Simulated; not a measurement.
# Run report: GaHCl$_{2}$, molecular dynamics (part 1 of 5)

GaHCl$_{2}$, computed with RKS PBE/def2-SVP.

It belongs to a series of runs on one base structure; here: dynamics from the highest image of the converged band.

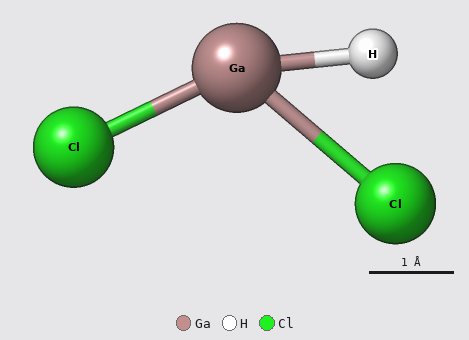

The structure as given in the input (ball-and-stick view, seen on its broad side). Sticks mark near contacts.

**The input**
```yaml
crystal:
  periodic: [false, false, false]
  atoms:
    - { symbol: Ga, position_ang: [-0.29817, 0.0, 0.515498] }
    - { symbol: H, position_ang: [1.007305, 0.0, 1.488093] }
    - { symbol: Cl, position_ang: [2.154169, 0.0, 0.083954] }
    - { symbol: Cl, position_ang: [-1.485804, 0.0, -1.292346] }
basis:
  gaussian: { orbitals: def2-SVP }
hamiltonian:
  xc: pbe
md:
  timestep: 0.5
  n_steps: 200
  ensemble: nve
  temperature: 100.0
  initial_velocities: maxwell_boltzmann
  seed: 9865
```

Hardware: 1 thread of Intel Xeon (Granite Rapids), 32 GiB of memory available, shared host.

Run as:
```bash
dft run input.yaml --threads 1 --pin off --max-ram 2048MiB --backend cpu --events-out ev --progress --plain --runs-dir out
```

**The program's output**
```
Engine: dft, x86_64-unknown-linux-gnu
Functional definition: PBE
  parameter kappa = 0.804
  parameter beta = 0.06672455060314922
  exchange = pbe_x(kappa = kappa, mu = beta*pi^2/3)
  correlation = pbe_c(beta = beta)
803 factors; their error is unknown
mean field evaluation 1: about -77405.5806 eV, gradient 3.4e1 eV
mean field evaluation 2: about -77383.7705 eV, gradient 9.4e1 eV
mean field evaluation 4: about -77407.4181 eV, gradient 9.3e0 eV
mean field evaluation 8: about -77407.7413 eV, gradient 4.0e-2 eV
mean field evaluation 16: about -77407.6982 eV, gradient 1.9e-5 eV
mean field -77407.69820694 eV, -2844.6804402829 hartree, gradient 1.9e-5 eV, S^2 0.000000; 0 other end points of the search recorded, 0 dependent functions left out
the calculation of the forces begins
reference -77407.69823812 eV, -2844.6804414286 hartree; 33, 33 occupied and 40, 40 virtual orbitals, 803 factors
md step     0: t =     0.00 fs  T =   100.0 K  F+E_penalty+E_count = -77407.69820694 eV  E_kin = 0.025852 eV  conserved = -77407.67235495 eV  (28 SCF iters)
these checks for a lower state are left out or cut short: starts, cluster_reference, orbital_swaps, neighbouring_geometries, increment
803 factors; their error is unknown
mean field -77407.69813666 eV, -2844.6804377000 hartree, gradient 9.7e-6 eV, S^2 0.000000; 0 other end points of the search recorded, 0 dependent functions left out
the calculation of the forces begins
reference -77407.69816783 eV, -2844.6804388456 hartree; 33, 33 occupied and 40, 40 virtual orbitals, 803 factors
md step     1: t =     0.50 fs  T =    99.7 K  F+E_penalty+E_count = -77407.69813666 eV  E_kin = 0.025782 eV  conserved = -77407.67235474 eV  (24 SCF iters)
[... from here on the SCF iterations and repeated set-up lines of each step are left out, up to the last step ...]
md step     2: t =     1.00 fs  T =    99.2 K  F+E_penalty+E_count = -77407.69799629 eV  E_kin = 0.025642 eV  conserved = -77407.67235408 eV  (24 SCF iters)
md step     3: t =     1.50 fs  T =    98.4 K  F+E_penalty+E_count = -77407.69779656 eV  E_kin = 0.025444 eV  conserved = -77407.67235289 eV  (23 SCF iters)
md step     4: t =     2.00 fs  T =    97.5 K  F+E_penalty+E_count = -77407.69755495 eV  E_kin = 0.025203 eV  conserved = -77407.67235149 eV  (23 SCF iters)
md step     5: t =     2.50 fs  T =    96.5 K  F+E_penalty+E_count = -77407.69729405 eV  E_kin = 0.024944 eV  conserved = -77407.67235021 eV  (23 SCF iters)
md step     6: t =     3.00 fs  T =    95.5 K  F+E_penalty+E_count = -77407.69703913 eV  E_kin = 0.024691 eV  conserved = -77407.67234848 eV  (23 SCF iters)
md step     7: t =     3.50 fs  T =    94.7 K  F+E_penalty+E_count = -77407.69681823 eV  E_kin = 0.024472 eV  conserved = -77407.67234655 eV  (23 SCF iters)
md step     8: t =     4.00 fs  T =    94.1 K  F+E_penalty+E_count = -77407.69665985 eV  E_kin = 0.024315 eV  conserved = -77407.67234486 eV  (22 SCF iters)
md step     9: t =     4.50 fs  T =    93.8 K  F+E_penalty+E_count = -77407.69659071 eV  E_kin = 0.024248 eV  conserved = -77407.67234319 eV  (22 SCF iters)
md step    10: t =     5.00 fs  T =    94.0 K  F+E_penalty+E_count = -77407.69663585 eV  E_kin = 0.024294 eV  conserved = -77407.67234183 eV  (23 SCF iters)
md step    11: t =     5.50 fs  T =    94.7 K  F+E_penalty+E_count = -77407.69681706 eV  E_kin = 0.024476 eV  conserved = -77407.67234075 eV  (23 SCF iters)
md step    12: t =     6.00 fs  T =    96.0 K  F+E_penalty+E_count = -77407.69715262 eV  E_kin = 0.024813 eV  conserved = -77407.67233959 eV  (24 SCF iters)
md step    13: t =     6.50 fs  T =    97.9 K  F+E_penalty+E_count = -77407.69765845 eV  E_kin = 0.025320 eV  conserved = -77407.67233838 eV  (24 SCF iters)
md step    14: t =     7.00 fs  T =   100.6 K  F+E_penalty+E_count = -77407.69834893 eV  E_kin = 0.026011 eV  conserved = -77407.67233753 eV  (24 SCF iters)
md step    15: t =     7.50 fs  T =   104.1 K  F+E_penalty+E_count = -77407.69923718 eV  E_kin = 0.026901 eV  conserved = -77407.67233659 eV  (27 SCF iters)
md step    16: t =     8.00 fs  T =   108.3 K  F+E_penalty+E_count = -77407.70033818 eV  E_kin = 0.028003 eV  conserved = -77407.67233541 eV  (27 SCF iters)
md step    17: t =     8.50 fs  T =   113.5 K  F+E_penalty+E_count = -77407.70167090 eV  E_kin = 0.029337 eV  conserved = -77407.67233381 eV  (27 SCF iters)
md step    18: t =     9.00 fs  T =   119.6 K  F+E_penalty+E_count = -77407.70326112 eV  E_kin = 0.030930 eV  conserved = -77407.67233161 eV  (27 SCF iters)
md step    19: t =     9.50 fs  T =   126.9 K  F+E_penalty+E_count = -77407.70514450 eV  E_kin = 0.032816 eV  conserved = -77407.67232860 eV  (26 SCF iters)
md step    20: t =    10.00 fs  T =   135.6 K  F+E_penalty+E_count = -77407.70736821 eV  E_kin = 0.035045 eV  conserved = -77407.67232317 eV  (26 SCF iters)
md step    21: t =    10.50 fs  T =   145.8 K  F+E_penalty+E_count = -77407.70999981 eV  E_kin = 0.037682 eV  conserved = -77407.67231799 eV  (26 SCF iters)
md step    22: t =    11.00 fs  T =   157.9 K  F+E_penalty+E_count = -77407.71312154 eV  E_kin = 0.040810 eV  conserved = -77407.67231150 eV  (27 SCF iters)
md step    23: t =    11.50 fs  T =   172.3 K  F+E_penalty+E_count = -77407.71683816 eV  E_kin = 0.044535 eV  conserved = -77407.67230359 eV  (26 SCF iters)
md step    24: t =    12.00 fs  T =   189.5 K  F+E_penalty+E_count = -77407.72127733 eV  E_kin = 0.048983 eV  conserved = -77407.67229420 eV  (26 SCF iters)
md step    25: t =    12.50 fs  T =   210.1 K  F+E_penalty+E_count = -77407.72659050 eV  E_kin = 0.054307 eV  conserved = -77407.67228335 eV  (26 SCF iters)
md step    26: t =    13.00 fs  T =   234.7 K  F+E_penalty+E_count = -77407.73295303 eV  E_kin = 0.060682 eV  conserved = -77407.67227108 eV  (26 SCF iters)
md step    27: t =    13.50 fs  T =   264.2 K  F+E_penalty+E_count = -77407.74056336 eV  E_kin = 0.068306 eV  conserved = -77407.67225752 eV  (26 SCF iters)
md step    28: t =    14.00 fs  T =   299.4 K  F+E_penalty+E_count = -77407.74964133 eV  E_kin = 0.077399 eV  conserved = -77407.67224278 eV  (26 SCF iters)
md step    29: t =    14.50 fs  T =   341.2 K  F+E_penalty+E_count = -77407.76042617 eV  E_kin = 0.088199 eV  conserved = -77407.67222722 eV  (26 SCF iters)
md step    30: t =    15.00 fs  T =   390.5 K  F+E_penalty+E_count = -77407.77317322 eV  E_kin = 0.100962 eV  conserved = -77407.67221102 eV  (26 SCF iters)
md step    31: t =    15.50 fs  T =   448.5 K  F+E_penalty+E_count = -77407.78815102 eV  E_kin = 0.115957 eV  conserved = -77407.67219448 eV  (26 SCF iters)
md step    32: t =    16.00 fs  T =   516.2 K  F+E_penalty+E_count = -77407.80563786 eV  E_kin = 0.133460 eV  conserved = -77407.67217789 eV  (26 SCF iters)
md step    33: t =    16.50 fs  T =   594.8 K  F+E_penalty+E_count = -77407.82591828 eV  E_kin = 0.153757 eV  conserved = -77407.67216162 eV  (25 SCF iters)
md step    34: t =    17.00 fs  T =   685.2 K  F+E_penalty+E_count = -77407.84927914 eV  E_kin = 0.177133 eV  conserved = -77407.67214609 eV  (25 SCF iters)
md step    35: t =    17.50 fs  T =   788.6 K  F+E_penalty+E_count = -77407.87600513 eV  E_kin = 0.203873 eV  conserved = -77407.67213191 eV  (24 SCF iters)
md step    36: t =    18.00 fs  T =   906.1 K  F+E_penalty+E_count = -77407.90637226 eV  E_kin = 0.234253 eV  conserved = -77407.67211966 eV  (25 SCF iters)
md step    37: t =    18.50 fs  T =  1038.7 K  F+E_penalty+E_count = -77407.94063984 eV  E_kin = 0.268529 eV  conserved = -77407.67211043 eV  (25 SCF iters)
md step    38: t =    19.00 fs  T =  1187.3 K  F+E_penalty+E_count = -77407.97903842 eV  E_kin = 0.306933 eV  conserved = -77407.67210522 eV  (25 SCF iters)
md step    39: t =    19.50 fs  T =  1352.5 K  F+E_penalty+E_count = -77408.02175556 eV  E_kin = 0.349650 eV  conserved = -77407.67210548 eV  (25 SCF iters)
md step    40: t =    20.00 fs  T =  1534.9 K  F+E_penalty+E_count = -77408.06891730 eV  E_kin = 0.396804 eV  conserved = -77407.67211288 eV  (25 SCF iters)
md step    41: t =    20.50 fs  T =  1734.6 K  F+E_penalty+E_count = -77408.12056571 eV  E_kin = 0.448436 eV  conserved = -77407.67212939 eV  (25 SCF iters)
md step    42: t =    21.00 fs  T =  1951.4 K  F+E_penalty+E_count = -77408.17663214 eV  E_kin = 0.504475 eV  conserved = -77407.67215704 eV  (25 SCF iters)
md step    43: t =    21.50 fs  T =  2184.4 K  F+E_penalty+E_count = -77408.23690946 eV  E_kin = 0.564712 eV  conserved = -77407.67219746 eV  (24 SCF iters)
md step    44: t =    22.00 fs  T =  2432.2 K  F+E_penalty+E_count = -77408.30102840 eV  E_kin = 0.628777 eV  conserved = -77407.67225170 eV  (27 SCF iters)
md step    45: t =    22.50 fs  T =  2692.7 K  F+E_penalty+E_count = -77408.36844136 eV  E_kin = 0.696121 eV  conserved = -77407.67232005 eV  (25 SCF iters)
md step    46: t =    23.00 fs  T =  2963.1 K  F+E_penalty+E_count = -77408.43841694 eV  E_kin = 0.766015 eV  conserved = -77407.67240147 eV  (24 SCF iters)
md step    47: t =    23.50 fs  T =  3239.8 K  F+E_penalty+E_count = -77408.51005196 eV  E_kin = 0.837559 eV  conserved = -77407.67249328 eV  (25 SCF iters)
md step    48: t =    24.00 fs  T =  3518.9 K  F+E_penalty+E_count = -77408.58230600 eV  E_kin = 0.909713 eV  conserved = -77407.67259317 eV  (25 SCF iters)
md step    49: t =    24.50 fs  T =  3796.0 K  F+E_penalty+E_count = -77408.65404763 eV  E_kin = 0.981355 eV  conserved = -77407.67269298 eV  (25 SCF iters)
md step    50: t =    25.00 fs  T =  4066.8 K  F+E_penalty+E_count = -77408.72412781 eV  E_kin = 1.051338 eV  conserved = -77407.67279010 eV  (25 SCF iters)
md step    51: t =    25.50 fs  T =  4326.8 K  F+E_penalty+E_count = -77408.79143307 eV  E_kin = 1.118552 eV  conserved = -77407.67288078 eV  (24 SCF iters)
md step    52: t =    26.00 fs  T =  4572.1 K  F+E_penalty+E_count = -77408.85494353 eV  E_kin = 1.181983 eV  conserved = -77407.67296034 eV  (24 SCF iters)
md step    53: t =    26.50 fs  T =  4799.5 K  F+E_penalty+E_count = -77408.91378771 eV  E_kin = 1.240761 eV  conserved = -77407.67302701 eV  (25 SCF iters)
md step    54: t =    27.00 fs  T =  5006.2 K  F+E_penalty+E_count = -77408.96727451 eV  E_kin = 1.294196 eV  conserved = -77407.67307868 eV  (24 SCF iters)
md step    55: t =    27.50 fs  T =  5190.3 K  F+E_penalty+E_count = -77409.01491574 eV  E_kin = 1.341800 eV  conserved = -77407.67311572 eV  (24 SCF iters)
md step    56: t =    28.00 fs  T =  5350.8 K  F+E_penalty+E_count = -77409.05642550 eV  E_kin = 1.383287 eV  conserved = -77407.67313896 eV  (24 SCF iters)
md step    57: t =    28.50 fs  T =  5487.2 K  F+E_penalty+E_count = -77409.09170829 eV  E_kin = 1.418560 eV  conserved = -77407.67314867 eV  (24 SCF iters)
md step    58: t =    29.00 fs  T =  5599.9 K  F+E_penalty+E_count = -77409.12084480 eV  E_kin = 1.447697 eV  conserved = -77407.67314783 eV  (24 SCF iters)
md step    59: t =    29.50 fs  T =  5689.8 K  F+E_penalty+E_count = -77409.14405865 eV  E_kin = 1.470921 eV  conserved = -77407.67313793 eV  (25 SCF iters)
md step    60: t =    30.00 fs  T =  5758.0 K  F+E_penalty+E_count = -77409.16168630 eV  E_kin = 1.488564 eV  conserved = -77407.67312180 eV  (25 SCF iters)
md step    61: t =    30.50 fs  T =  5806.3 K  F+E_penalty+E_count = -77409.17413968 eV  E_kin = 1.501039 eV  conserved = -77407.67310098 eV  (24 SCF iters)
md step    62: t =    31.00 fs  T =  5836.3 K  F+E_penalty+E_count = -77409.18187499 eV  E_kin = 1.508797 eV  conserved = -77407.67307798 eV  (24 SCF iters)
md step    63: t =    31.50 fs  T =  5849.9 K  F+E_penalty+E_count = -77409.18536154 eV  E_kin = 1.512307 eV  conserved = -77407.67305457 eV  (24 SCF iters)
md step    64: t =    32.00 fs  T =  5848.8 K  F+E_penalty+E_count = -77409.18505395 eV  E_kin = 1.512022 eV  conserved = -77407.67303213 eV  (24 SCF iters)
md step    65: t =    32.50 fs  T =  5834.6 K  F+E_penalty+E_count = -77409.18137088 eV  E_kin = 1.508359 eV  conserved = -77407.67301188 eV  (25 SCF iters)
md step    66: t =    33.00 fs  T =  5808.8 K  F+E_penalty+E_count = -77409.17467819 eV  E_kin = 1.501684 eV  conserved = -77407.67299463 eV  (24 SCF iters)
md step    67: t =    33.50 fs  T =  5772.5 K  F+E_penalty+E_count = -77409.16527674 eV  E_kin = 1.492296 eV  conserved = -77407.67298063 eV  (25 SCF iters)
md step    68: t =    34.00 fs  T =  5726.5 K  F+E_penalty+E_count = -77409.15339666 eV  E_kin = 1.480426 eV  conserved = -77407.67297076 eV  (24 SCF iters)
md step    69: t =    34.50 fs  T =  5671.6 K  F+E_penalty+E_count = -77409.13919052 eV  E_kin = 1.466226 eV  conserved = -77407.67296484 eV  (25 SCF iters)
md step    70: t =    35.00 fs  T =  5608.0 K  F+E_penalty+E_count = -77409.12273413 eV  E_kin = 1.449771 eV  conserved = -77407.67296271 eV  (24 SCF iters)
md step    71: t =    35.50 fs  T =  5535.6 K  F+E_penalty+E_count = -77409.10403078 eV  E_kin = 1.431067 eV  conserved = -77407.67296428 eV  (24 SCF iters)
md step    72: t =    36.00 fs  T =  5454.3 K  F+E_penalty+E_count = -77409.08301374 eV  E_kin = 1.410046 eV  conserved = -77407.67296822 eV  (24 SCF iters)
md step    73: t =    36.50 fs  T =  5363.5 K  F+E_penalty+E_count = -77409.05955748 eV  E_kin = 1.386583 eV  conserved = -77407.67297456 eV  (25 SCF iters)
md step    74: t =    37.00 fs  T =  5262.7 K  F+E_penalty+E_count = -77409.03348553 eV  E_kin = 1.360503 eV  conserved = -77407.67298213 eV  (24 SCF iters)
md step    75: t =    37.50 fs  T =  5150.8 K  F+E_penalty+E_count = -77409.00458348 eV  E_kin = 1.331594 eV  conserved = -77407.67298965 eV  (24 SCF iters)
md step    76: t =    38.00 fs  T =  5027.2 K  F+E_penalty+E_count = -77408.97261697 eV  E_kin = 1.299621 eV  conserved = -77407.67299621 eV  (24 SCF iters)
md step    77: t =    38.50 fs  T =  4890.7 K  F+E_penalty+E_count = -77408.93734878 eV  E_kin = 1.264348 eV  conserved = -77407.67300030 eV  (24 SCF iters)
md step    78: t =    39.00 fs  T =  4740.7 K  F+E_penalty+E_count = -77408.89855872 eV  E_kin = 1.225558 eV  conserved = -77407.67300106 eV  (24 SCF iters)
md step    79: t =    39.50 fs  T =  4576.3 K  F+E_penalty+E_count = -77408.85606192 eV  E_kin = 1.183065 eV  conserved = -77407.67299696 eV  (24 SCF iters)
md step    80: t =    40.00 fs  T =  4397.1 K  F+E_penalty+E_count = -77408.80973066 eV  E_kin = 1.136744 eV  conserved = -77407.67298640 eV  (24 SCF iters)
md step    81: t =    40.50 fs  T =  4203.0 K  F+E_penalty+E_count = -77408.75951948 eV  E_kin = 1.086551 eV  conserved = -77407.67296817 eV  (24 SCF iters)
md step    82: t =    41.00 fs  T =  3994.1 K  F+E_penalty+E_count = -77408.70548699 eV  E_kin = 1.032545 eV  conserved = -77407.67294156 eV  (24 SCF iters)
md step    83: t =    41.50 fs  T =  3771.1 K  F+E_penalty+E_count = -77408.64781361 eV  E_kin = 0.974908 eV  conserved = -77407.67290527 eV  (24 SCF iters)
md step    84: t =    42.00 fs  T =  3535.4 K  F+E_penalty+E_count = -77408.58682640 eV  E_kin = 0.913970 eV  conserved = -77407.67285668 eV  (24 SCF iters)
md step    85: t =    42.50 fs  T =  3288.9 K  F+E_penalty+E_count = -77408.52303900 eV  E_kin = 0.850242 eV  conserved = -77407.67279691 eV  (24 SCF iters)
md step    86: t =    43.00 fs  T =  3034.4 K  F+E_penalty+E_count = -77408.45718204 eV  E_kin = 0.784460 eV  conserved = -77407.67272235 eV  (25 SCF iters)
md step    87: t =    43.50 fs  T =  2775.9 K  F+E_penalty+E_count = -77408.39024745 eV  E_kin = 0.717616 eV  conserved = -77407.67263139 eV  (24 SCF iters)
md step    88: t =    44.00 fs  T =  2518.1 K  F+E_penalty+E_count = -77408.32351566 eV  E_kin = 0.650991 eV  conserved = -77407.67252431 eV  (26 SCF iters)
md step    89: t =    44.50 fs  T =  2267.3 K  F+E_penalty+E_count = -77408.25855355 eV  E_kin = 0.586149 eV  conserved = -77407.67240412 eV  (24 SCF iters)
md step    90: t =    45.00 fs  T =  2030.3 K  F+E_penalty+E_count = -77408.19716320 eV  E_kin = 0.524885 eV  conserved = -77407.67227825 eV  (24 SCF iters)
md step    91: t =    45.50 fs  T =  1814.6 K  F+E_penalty+E_count = -77408.14126622 eV  E_kin = 0.469109 eV  conserved = -77407.67215704 eV  (24 SCF iters)
md step    92: t =    46.00 fs  T =  1627.3 K  F+E_penalty+E_count = -77408.09273242 eV  E_kin = 0.420679 eV  conserved = -77407.67205319 eV  (24 SCF iters)
md step    93: t =    46.50 fs  T =  1474.5 K  F+E_penalty+E_count = -77408.05317512 eV  E_kin = 0.381196 eV  conserved = -77407.67197947 eV  (25 SCF iters)
md step    94: t =    47.00 fs  T =  1360.9 K  F+E_penalty+E_count = -77408.02375203 eV  E_kin = 0.351808 eV  conserved = -77407.67194451 eV  (26 SCF iters)
md step    95: t =    47.50 fs  T =  1288.4 K  F+E_penalty+E_count = -77408.00502105 eV  E_kin = 0.333069 eV  conserved = -77407.67195167 eV  (25 SCF iters)
md step    96: t =    48.00 fs  T =  1256.7 K  F+E_penalty+E_count = -77407.99688395 eV  E_kin = 0.324887 eV  conserved = -77407.67199724 eV  (26 SCF iters)
md step    97: t =    48.50 fs  T =  1263.2 K  F+E_penalty+E_count = -77407.99863722 eV  E_kin = 0.326565 eV  conserved = -77407.67207207 eV  (26 SCF iters)
md step    98: t =    49.00 fs  T =  1303.4 K  F+E_penalty+E_count = -77408.00911456 eV  E_kin = 0.336951 eV  conserved = -77407.67216321 eV  (24 SCF iters)
md step    99: t =    49.50 fs  T =  1371.8 K  F+E_penalty+E_count = -77408.02688805 eV  E_kin = 0.354630 eV  conserved = -77407.67225781 eV  (25 SCF iters)
md step   100: t =    50.00 fs  T =  1462.7 K  F+E_penalty+E_count = -77408.05047727 eV  E_kin = 0.378133 eV  conserved = -77407.67234403 eV  (24 SCF iters)
md step   101: t =    50.50 fs  T =  1570.9 K  F+E_penalty+E_count = -77408.07853135 eV  E_kin = 0.406116 eV  conserved = -77407.67241543 eV  (24 SCF iters)
md step   102: t =    51.00 fs  T =  1692.2 K  F+E_penalty+E_count = -77408.10994663 eV  E_kin = 0.437478 eV  conserved = -77407.67246847 eV  (25 SCF iters)
md step   103: t =    51.50 fs  T =  1823.5 K  F+E_penalty+E_count = -77408.14392200 eV  E_kin = 0.471417 eV  conserved = -77407.67250470 eV  (25 SCF iters)
md step   104: t =    52.00 fs  T =  1962.8 K  F+E_penalty+E_count = -77408.17994721 eV  E_kin = 0.507420 eV  conserved = -77407.67252746 eV  (25 SCF iters)
md step   105: t =    52.50 fs  T =  2109.0 K  F+E_penalty+E_count = -77408.21775035 eV  E_kin = 0.545209 eV  conserved = -77407.67254174 eV  (24 SCF iters)
md step   106: t =    53.00 fs  T =  2261.6 K  F+E_penalty+E_count = -77408.25722248 eV  E_kin = 0.584670 eV  conserved = -77407.67255218 eV  (25 SCF iters)
md step   107: t =    53.50 fs  T =  2420.6 K  F+E_penalty+E_count = -77408.29834264 eV  E_kin = 0.625779 eV  conserved = -77407.67256403 eV  (24 SCF iters)
md step   108: t =    54.00 fs  T =  2586.0 K  F+E_penalty+E_count = -77408.34110585 eV  E_kin = 0.668528 eV  conserved = -77407.67257828 eV  (25 SCF iters)
md step   109: t =    54.50 fs  T =  2757.5 K  F+E_penalty+E_count = -77408.38547588 eV  E_kin = 0.712879 eV  conserved = -77407.67259693 eV  (24 SCF iters)
md step   110: t =    55.00 fs  T =  2934.9 K  F+E_penalty+E_count = -77408.43135097 eV  E_kin = 0.758731 eV  conserved = -77407.67262045 eV  (25 SCF iters)
md step   111: t =    55.50 fs  T =  3117.4 K  F+E_penalty+E_count = -77408.47855325 eV  E_kin = 0.805905 eV  conserved = -77407.67264804 eV  (24 SCF iters)
md step   112: t =    56.00 fs  T =  3304.0 K  F+E_penalty+E_count = -77408.52683212 eV  E_kin = 0.854153 eV  conserved = -77407.67267896 eV  (24 SCF iters)
md step   113: t =    56.50 fs  T =  3493.6 K  F+E_penalty+E_count = -77408.57587303 eV  E_kin = 0.903161 eV  conserved = -77407.67271184 eV  (24 SCF iters)
md step   114: t =    57.00 fs  T =  3684.7 K  F+E_penalty+E_count = -77408.62531117 eV  E_kin = 0.952565 eV  conserved = -77407.67274631 eV  (24 SCF iters)
md step   115: t =    57.50 fs  T =  3875.7 K  F+E_penalty+E_count = -77408.67473788 eV  E_kin = 1.001956 eV  conserved = -77407.67278199 eV  (24 SCF iters)
md step   116: t =    58.00 fs  T =  4065.0 K  F+E_penalty+E_count = -77408.72370717 eV  E_kin = 1.050890 eV  conserved = -77407.67281763 eV  (25 SCF iters)
md step   117: t =    58.50 fs  T =  4250.7 K  F+E_penalty+E_count = -77408.77174924 eV  E_kin = 1.098896 eV  conserved = -77407.67285313 eV  (24 SCF iters)
md step   118: t =    59.00 fs  T =  4430.9 K  F+E_penalty+E_count = -77408.81837723 eV  E_kin = 1.145489 eV  conserved = -77407.67288815 eV  (24 SCF iters)
```

Cost: the PBE/def2-SVP dynamics run behind this (4 atoms in its input) took 3.2 min on one thread of Intel Xeon 6975P-C (Granite Rapids). The machine was shared, so the time is rough. The program was a development build.
